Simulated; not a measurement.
**Single-point calculation of SrTiO3**

System: SrTiO3 (Pm-3m, 5 atoms in the cell).
Method: DFT, PBE, dispersion d3bj, plane waves, PAW, Ueff = 8 eV on Ti d, no spin polarisation.

Figures and captions count atoms from 1; the log counts them from 0 in places.

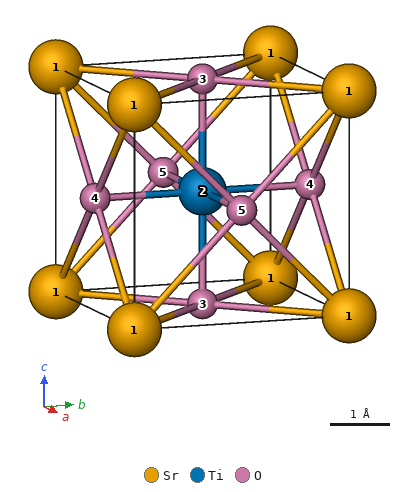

Figure 1. The structure as given in the input (ball-and-stick view of the cell of the calculation, seen slightly off an axis; atoms are numbered from 1 in the order of the input).

Input
```yaml
crystal:
  lattice:
    - [3.9102, 0.0, 0.0]
    - [0.0, 3.9102, 0.0]
    - [0.0, 0.0, 3.9102]
  atoms:
    - { symbol: Sr, position: [0.0, 0.0, 0.0] }
    - { symbol: Ti, position: [0.5, 0.5, 0.5] }
    - { symbol: O, position: [0.5, 0.5, 0.0] }
    - { symbol: O, position: [0.5, 0.0, 0.5] }
    - { symbol: O, position: [0.0, 0.5, 0.5] }
basis:
  ecutwfc: "400 eV"
kpoints:
  mp_grid: { grid: [8, 8, 8] }
hamiltonian:
  xc: pbe
  dispersion: d3bj
  hubbard: { sites: [{ species: Ti, l: d, u_eff: 8.0 }], double_counting: amf }
scf:
  occupations: { method: gaussian, width: 0.02 }
output:
  forces: true
  eigenvalues: true
  stress: true
accuracy: medium
```

Hardware: 2 threads of Intel Xeon @ 2.90GHz (Ice Lake), 32 GiB of memory available, shared host.

Launch command:
```bash
dft run input.yaml --threads 2 --pin off --max-ram 7168MiB --backend cpu --events-out ev --progress --plain --runs-dir out
```

Output
```
Warning: basis.ecutwfc = 400 eV is below the records' recommended 420 eV, and the density's cutoff is lower with it unless basis.ecutrho_ratio is high enough to keep the records' density cutoff: compare with a run at a higher cutoff
Sr: projections on atomic orbitals take those of the free atom [Ar 3d10] 4s2 4p6 5s2, of charge +0.00 (hamiltonian.pseudopotentials.projection_atoms); the dataset's partial waves leave at most 2.8e-6 of an orbital's norm unspanned inside its sphere
Ti: projections on atomic orbitals take those of the free atom [Ne] 3s2 3p6 3d2 4s2, of charge +0.00 (hamiltonian.pseudopotentials.projection_atoms); the dataset's partial waves leave at most 4.1e-7 of an orbital's norm unspanned inside its sphere
O: projections on atomic orbitals take those of the free atom [He] 2s2 2p4, of charge +0.00 (hamiltonian.pseudopotentials.projection_atoms); the dataset's partial waves leave at most 1.9e-8 of an orbital's norm unspanned inside its sphere
Engine: dft, x86_64-unknown-linux-gnu
Pseudopotentials: kind: paw
Pseudopotential: Sr, paw, valence charge 10, recommended cutoff 420 eV (normal), Sr.paw
Pseudopotential: Ti, paw, valence charge 12, recommended cutoff 420 eV (normal), Ti.paw
Pseudopotential: O, paw, valence charge 6, recommended cutoff 420 eV (normal), O.paw
Functional definition: PBE
  parameter kappa = 0.804
  parameter beta = 0.06672455060314922
  exchange = pbe_x(kappa = kappa, mu = beta*pi^2/3)
  correlation = pbe_c(beta = beta)
Crystal: 5 atoms, lattice volume = 59.786 Å³
Basis set: ecut = 400 eV, 1045 PW (Γ), exchange–correlation on 54×54×54 points (8 copies of the dense FFT grid, shifted against one another)
Bands: 25, of which v1, the nominal top of the filled ones, is band 20 counted from 1 (19 counted from 0)
Symmetry: 48 space group operations
Space group: Pm-3m (ITA 221), of the structure as read, at distance tolerance 3.9e-5 Å
k-points: 35 of 512
Non-local potential: Sr, projectors of the file, l = 0: 3, l = 1: 2, l = 2: 2
Non-local potential: Ti, projectors of the file, l = 0: 3, l = 1: 2, l = 2: 3, l = 3: 1
Non-local potential: O, projectors of the file, l = 0: 2, l = 1: 2, l = 2: 1
PAW form: soft (Blöchl's): semilocal exchange-correlation on the pseudo side does not see the compensation charge
PAW one-centre angular grid: Sr, 110 points (default); XC on 64 Gauss nodes
PAW one-centre angular grid: Ti, 590 points (default); XC on 64 Gauss nodes
PAW one-centre angular grid: O, 110 points (default); XC on 64 Gauss nodes
Initial density: superposition of atomic densities (chi_scale 0.1, normalization cell, long waves kept (reshape's long-wave potential 0.00 eV rms))
Initial wavefunctions: pseudopotential atomic-orbital guess
Functional: x = pbe(κ = 0.804, μ = 0.2195149727645171), c = pbe(β = 0.06672455060314922)
SCF iter   1: F=—  HF=-7755.969238 eV  |F-HF|=—  |Δ(HF+E_count)|=         —  Δρ=5.04e-2  dr2=1.42e0  ethr=3.10e-3  ⟨swp⟩=7.4  Hψ=4619  notcnv=0
preconditioner: auto → Resta (q_TF=auto, 2.552 Å⁻¹)  ε∞=5.2  [insulator: Δε(μ)=2.215 eV  Ē_g=12.845 eV  σ=0.020 eV  W_gap=1.00  n_scr=18 (ndim 8)  ℏωp=26.3 eV  f_vac=0.000  D(μ)=0.00/eV (n_scr^D=0)  ε∞_Penn≈5.2]
SCF iter   2: F=—  HF=-7755.864584 eV  |F-HF|=—  |Δ(HF+E_count)|=   1.05e-1  Δρ=2.89e-2  dr2=3.94e-1  ethr=3.10e-3  ⟨swp⟩=2.1  Hψ=1299  notcnv=0  defer=35
SCF iter   3: F=—  HF=-7755.924582 eV  |F-HF|=—  |Δ(HF+E_count)|=   6.00e-2  Δρ=2.03e-2  dr2=2.55e-1  ethr=9.84e-4  ⟨swp⟩=2.4  Hψ=1662  notcnv=0  defer=35
SCF iter   4: F=—  HF=-7755.894003 eV  |F-HF|=—  |Δ(HF+E_count)|=   3.06e-2  Δρ=5.75e-3  dr2=9.83e-3  ethr=6.38e-4  ⟨swp⟩=2.3  Hψ=1387  notcnv=0  defer=35
SCF iter   5: F=—  HF=-7755.900280 eV  |F-HF|=—  |Δ(HF+E_count)|=   6.28e-3  Δρ=1.50e-3  dr2=8.22e-4  ethr=2.46e-5  ⟨swp⟩=2.4  Hψ=1639  notcnv=0  defer=35
SCF iter   6: F=—  HF=-7755.900688 eV  |F-HF|=—  |Δ(HF+E_count)|=   4.08e-4  Δρ=2.37e-4  dr2=2.26e-5  ethr=2.06e-6  ⟨swp⟩=2.1  Hψ=1522  notcnv=0  defer=35
SCF iter   7: F=—  HF=-7755.900734 eV  |F-HF|=—  |Δ(HF+E_count)|=   4.52e-5  Δρ=4.10e-5  dr2=9.57e-7  ethr=5.64e-8  ⟨swp⟩=2.0  Hψ=1377  notcnv=0  defer=35
SCF iter   8: F=-7755.900736 eV  HF=-7755.900736 eV  |F-HF|=4.86e-8  |Δ(HF+E_count)|=   1.97e-6  Δρ=1.10e-5  dr2=7.88e-8  ethr=2.50e-10  ⟨swp⟩=11.3  Hψ=4488  notcnv=0
SCF 1 converged in 8 iterations: F = -7755.900736 eV  dr2 = 7.88e-8
  greatest PAW one-centre occupation: 0.999 electrons in one spin orbital (limit 2), on the Ti atom at site 1 (counted from 0), in its partial waves of l = 0
```

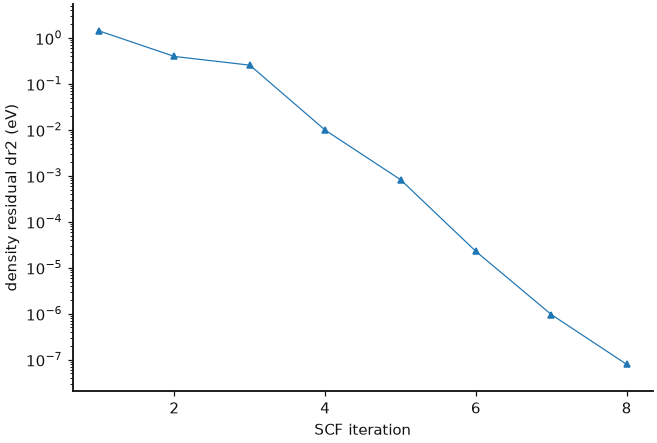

Figure 2. Convergence of the self-consistent field: density residual dr2 against the SCF iteration. The residual falls at every step.

```
SCF converged after 8 iterations
Free energy (F): -7755.900736 eV
Harris-Foulkes:  -7755.900736 eV  (|F-HF|=4.86e-8)
Internal energy: -7755.900736 eV  (E = F + TS)
E sigma→0 (E₀):  -7755.900736 eV
Fermi energy:    11.092750 eV
--- Per-component energies (eV) ---
  E_band       = -207.443042
  E_kinetic    = 1048.542404
  E_local      = -2389.209702  (includes V_loc(G=0)·N_el)
  E_nonlocal   = 347.757125
  E_hartree    = 836.303198
  E_xc         = -496.620089
  E_vxc        = -572.444884  (∫ρ·V_xc dr)
  E_hubbard    = -0.187220  (on-site DFT+U / exact-exchange correction)
  E_vhub       = -0.374477  (the Hubbard potential's part of the band-sum identity)
  E_paw        = -4213.714405  (= ΣΔE_a)
  E_vpaw       = -314.324792  (= ΣTr[D̂ρ^β])
  E_aug_tail   = 0.007630  (compensation charges beyond the density's cutoff)
  E_ewald      = -2887.457227
  E_disp       = -1.322449  (pairwise vdW)
  E_smearing   = -0.000000  (= −TS)
  E_closure    = 0.000000  (closes the sum)
  Σ components = -7755.900736   (vs F -7755.900736, Δ=0.00e0)
DFT+U double counting: amf (around mean field; hamiltonian.hubbard.double_counting)
--- Forces (eV/Å), atoms counted from 1 ---
  atom   1  Sr    -0.00000000    -0.00000000     0.00000000
  atom   2  Ti     0.00000000    -0.00000000     0.00000000
  atom   3  O      0.00000000    -0.00000000    -0.00000000
  atom   4  O      0.00000000    -0.00000000     0.00000000
  atom   5  O      0.00000000     0.00000000     0.00000000
  max |Σ_I F_I| component: 9.99e-29 eV/Å
--- Stress (GPa, compression-positive) ---
       -0.320839       0.000000       0.000000
       -0.000000      -0.320839       0.000000
        0.000000      -0.000000      -0.320839
  P = ⅓ Tr σ = -0.3208 GPa (-3.208 kbar)
--- Band table (eV; the first three rows and the last of 35) ---
  k-point 0: bands = ["-46.4948", "-22.7660", "-22.7563", "-22.7563", "-22.7563", "-7.4675", "-6.5877", "-6.5877", "-4.7613", "-4.7613", "-4.7613", "7.1254", "7.1254", "7.1254", "8.7874", "8.7874", "8.7874", "9.5816", "9.5816", "9.5816", "12.2360", "12.2360", "12.2360", "13.6835", "13.6835"]
  k-point 1: bands = ["-46.4946", "-22.8077", "-22.7559", "-22.7559", "-22.7214", "-7.4733", "-6.5816", "-6.5808", "-4.7542", "-4.7542", "-4.6613", "6.8964", "7.1171", "7.1171", "8.6066", "8.6066", "8.6499", "9.0823", "9.4915", "9.4915", "12.2599", "12.5520", "12.5520", "13.6830", "14.1937"]
  k-point 2: bands = ["-46.4944", "-22.8542", "-22.7548", "-22.7548", "-22.6911", "-7.5442", "-6.5666", "-6.4673", "-4.7368", "-4.7368", "-4.4490", "6.3138", "7.1032", "7.1032", "8.2100", "8.2100", "8.2454", "8.3533", "9.3474", "9.3474", "12.3193", "13.2165", "13.2165", "13.6817", "15.0854"]
  k-point 34: bands = ["-46.4911", "-22.8193", "-22.8193", "-22.8193", "-22.7059", "-6.1309", "-6.1309", "-6.1309", "-5.0169", "-5.0169", "-5.0169", "5.3038", "5.4891", "5.4891", "6.3406", "6.3406", "6.3406", "9.9495", "9.9495", "9.9495", "14.7068", "14.7068", "14.7068", "16.9134", "16.9134"]
Occupation matrices written to [file]
```

Summary

```json
{"quantity": "outcome", "value": "converged"}
{"quantity": "space group (tolerance 0.01 Å)", "value": "Pm-3m (221)"}
{"quantity": "electrons treated", "value": "40"}
{"quantity": "free energy", "value": "−7755.9007 eV"}
{"quantity": "Fermi energy", "value": "11.093 eV"}
{"quantity": "gap on the k-point mesh", "value": "2.29 eV"}
{"quantity": "pressure", "value": "−0.32 GPa"}
{"quantity": "largest force (length of the vector)", "value": "under 0.001 eV/Å"}
{"quantity": "wall time", "value": "3.3 s (CPU time 6.2 s)"}
{"quantity": "peak memory", "value": "0.45 GiB"}
```

Remarks

Settings chosen away from the usual ones: hamiltonian.hubbard set to {"sites": [{"species": "Ti", "l": "d", "u_eff": 8.0}], "double_counting": "amf"}; basis.ecutwfc set to 400 eV (from 420); accuracy set to medium. These settings are looser than, or depart from, a standard set-up, so the numbers are not reference values for this system. The program warns: the cutoff is below the recommended one.
